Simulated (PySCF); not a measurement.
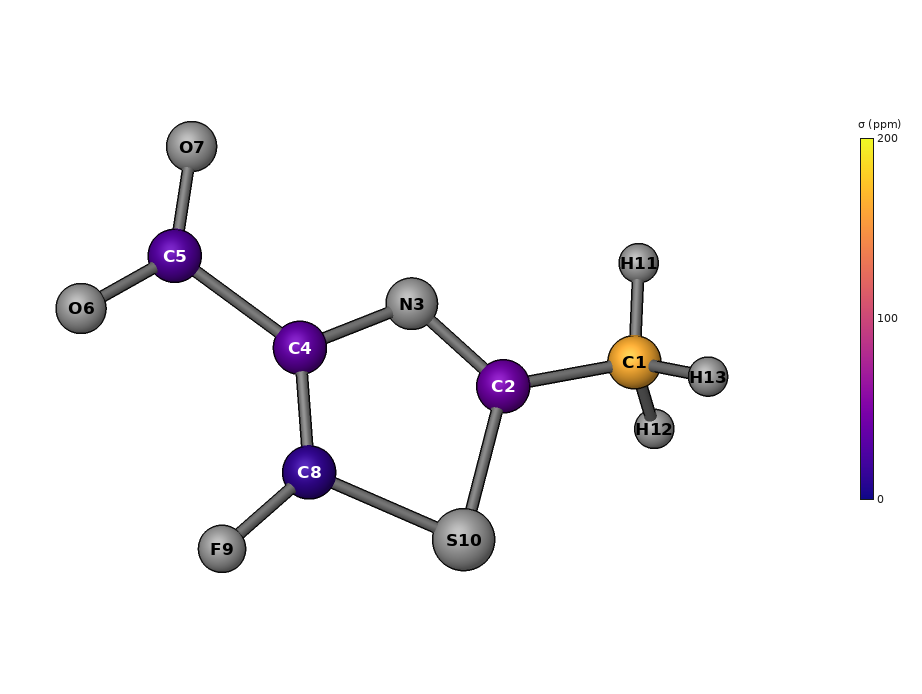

Atoms are coloured by their isotropic NMR shieldings (C only, the others grey). The species has charge −1 and is a spin singlet. Computed geometry: GFN2-xTB optimisation. No frequency run is at hand to confirm it as a minimum. Method: GIAO PBE0/pcSseg-1 NMR shielding, non-relativistic, gas phase (PySCF 2.14.0).

Give the isotropic NMR shieldings of the C atoms atom by atom.

```
atom  σ (ppm)
  C1    163.8
  C2     43.1
  C4     36.0
  C5     29.7
  C8     13.8
```

Time and hardware: a run of the PBE0/pcSseg-1 NMR shielding calculation behind this (13 atoms in its input) took 37 s (wall time) on one thread of Arm Neoverse V2, with a peak memory of 0.84 GiB. The host was shared, so the time is rough.
